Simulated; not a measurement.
**A ladder of methods for SiH2 (SMILES [H][Si][H])**

SiH2: 3 atoms, total charge 0, spin state singlet. As SMILES, `[H][Si][H]`. The shape is that of a GFN2-xTB optimisation.

```xyz
3

Si    0.0052   -0.0082   -0.6557
H     1.1102   -0.0200    0.3374
H    -1.1155    0.0282    0.3183
```

Quantity: the vertical energy of the triplet above the singlet, in eV. The values are calculated.

```
        level                    kind  program  value (eV)  less FCI/3-21G  CPU time (all runs)
   BLYP/3-21G                     GGA  unnamed        0.93           +0.31                1.3 s
    PBE/3-21G                     GGA  unnamed        0.70           +0.08                1.4 s
 r2SCAN/3-21G                meta-GGA  unnamed        0.51           -0.11                3.8 s
  BHLYP/3-21G           global hybrid  unnamed        0.89           +0.27                1.4 s
r2SCAN0/3-21G         hybrid meta-GGA  unnamed        0.51           -0.11                3.8 s
wB97M-V/3-21G  range-separated hybrid  unnamed        1.08           +0.46                 15 s
 B2PLYP/3-21G           double hybrid  unnamed        0.83           +0.21                1.7 s
    FCI/3-21G      exact in the basis  unnamed        0.62            0.00                0.9 s
```

FCI/3-21G is exact within its basis and frozen core, so for wave-function methods in that basis the difference is their error; functionals converge differently with the basis, so for them it is only a difference. The values span 0.51 to 1.08 eV. All rows use very small basis sets, so none should be taken for the real molecule's value. CPU times are rough (shared hosts): they show what a rung costs within a factor of a few.

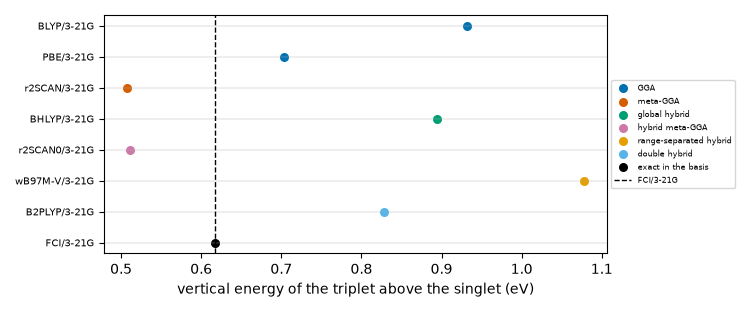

The values of the table, level by level.

Cost: 16 timed runs behind this (inputs of 3 atoms) took 0.46 to 8.7 s of wall time each (median 0.92 s), on one thread of Arm Neoverse V1. Launch command of the longest: `dft run molecule.yaml --threads 1 --pin off --max-ram 2610MiB --events-out events.jsonl --progress --plain --runs-dir runs`. The machines were shared, and the program was a development build.
